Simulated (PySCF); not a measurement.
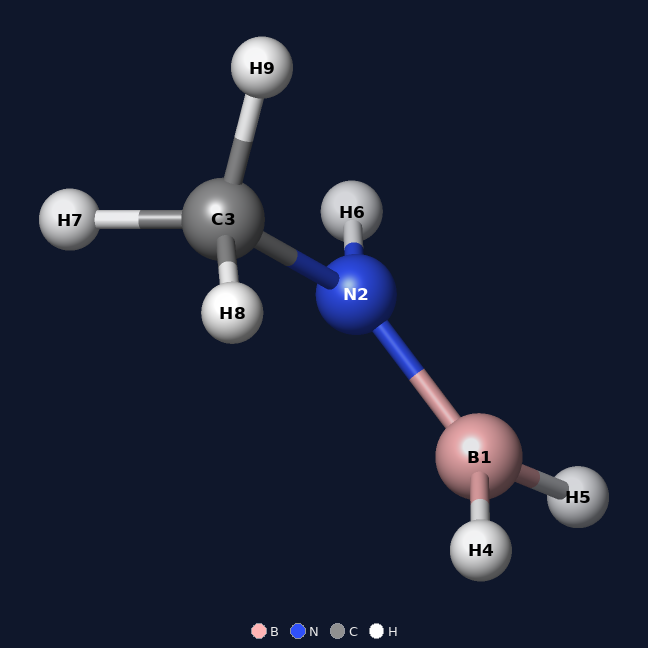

The computed structure is the end point of a GFN2-xTB optimisation. No frequency run is at hand to confirm it as a minimum. Electric field gradients from the ground-state density, PBE0/pcSseg-1 (PySCF 2.14.0), non-relativistic apart from any core potentials.

Give the largest field-gradient component, the quadrupole coupling constant and the asymmetry for 11B at B1 (Q = 40.59 mb), 14N at N2 (Q = 20.44 mb).

| atom | V_zz (a.u.) | e²qQ/h (MHz) | η |
| --- | --- | --- | --- |
| B1 | 0.424 | 4.05 | 0.14 |
| N2 | −0.580 | −2.79 | 0.92 |

The geometry is semi-empirical. Around B such bond lengths and angles can be off by a tenth of an ångström or more and by several degrees, and values that hang on the shape move with them.

Timing: the PBE0/pcSseg-1 NMR shielding run behind this (9 atoms in its input) needed 3.7 s of wall time on one thread of Arm Neoverse V2, with a peak memory of 0.37 GiB. The host was shared, so the time is rough.
